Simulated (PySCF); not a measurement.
# C₄H₁₁NOSi₂: what the fields show

```xyz
19

C     3.7912   -0.3804   -0.3283
N     2.4503   -0.2936   -0.8306
C     1.5776    0.3540   -0.1721
Si   -0.1850    0.3613   -0.8298
C    -1.2223   -1.0684   -0.1324
C    -2.6594   -0.5380    0.0630
Si   -2.4939    1.2850    0.5567
O    -1.0441    1.6666   -0.2022
H     4.0598   -1.4411   -0.1904
H     4.4889    0.0160   -1.0840
H     3.9484    0.1584    0.6279
H     1.8357    0.8564    0.7904
H    -0.1576    0.4181   -2.3183
H    -0.7824   -1.3473    0.8415
H    -1.1853   -1.9740   -0.7588
H    -3.2348   -1.1382    0.7863
H    -3.2144   -0.5778   -0.8904
H    -2.3647    1.4757    2.0345
H    -3.5960    2.1551    0.0534
```

Geometry: PBE0-D3(BJ)/def2-SVP.

Level of theory: PBE0/pcSseg-1, SCF density, gas phase, non-relativistic (PySCF 2.14.0).

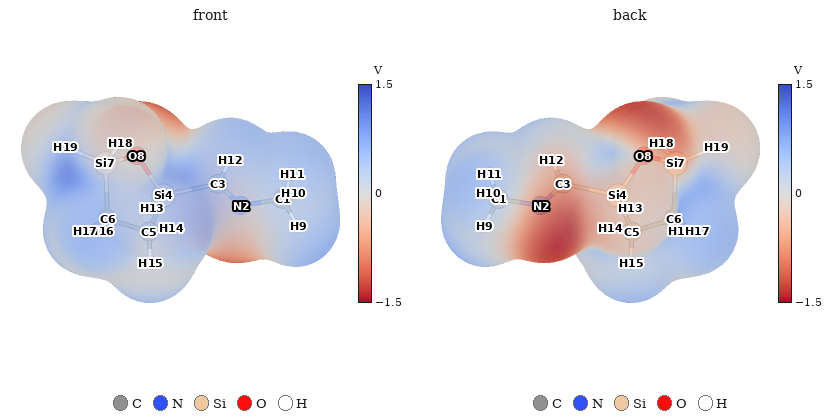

Figure 1. The electrostatic potential painted on the density surface at 0.001 e/bohr³, seen from the front and from behind; red is negative and blue positive.

> Where is the surface potential most negative and most positive?

The most negative region (about −1.4 V) lies over N2, the most positive (about +0.9 V) over Si7. N2 is a likely acceptor of a hydrogen bond.

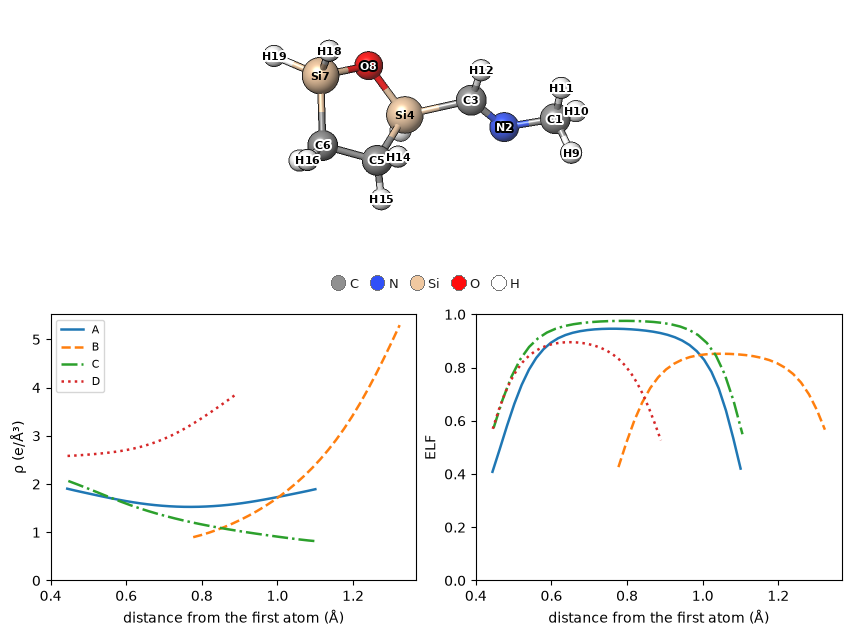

Figure 2. Total electron density and ELF along straight lines between neighbouring atoms. The curves leave out the atomic cores. The structure is drawn too.

> Which curve belongs to which contact (C–C, C–N, C–Si and Si–O)? The first atom named is at distance zero.

Curve A: C–C (1.54 Å): ρ is about 1.5 e/Å³ halfway; the ELF peaks at about 0.95 between the atoms (localised, covalent bonding). Curve B: Si–O (1.68 Å): the density is about 1.1 e/Å³ at the midpoint; the ELF peaks at about 0.85 between the atoms; a polar covalent bond. Curve C: C–Si (1.88 Å): the density is about 0.97 e/Å³ at the midpoint; the ELF peaks at about 1 between the atoms (a shared electron pair). Curve D: C–N (1.27 Å): the density is about 2.8 e/Å³ at the midpoint; the ELF peaks at about 0.90 between the atoms; a short, multiple covalent bond.

Time and hardware: the PBE0/pcSseg-1 NMR shielding run behind this (19 atoms in its input) took 84 s of wall time on one thread of Arm Neoverse N1, with a peak memory of 0.88 GiB. The host was shared with other jobs.
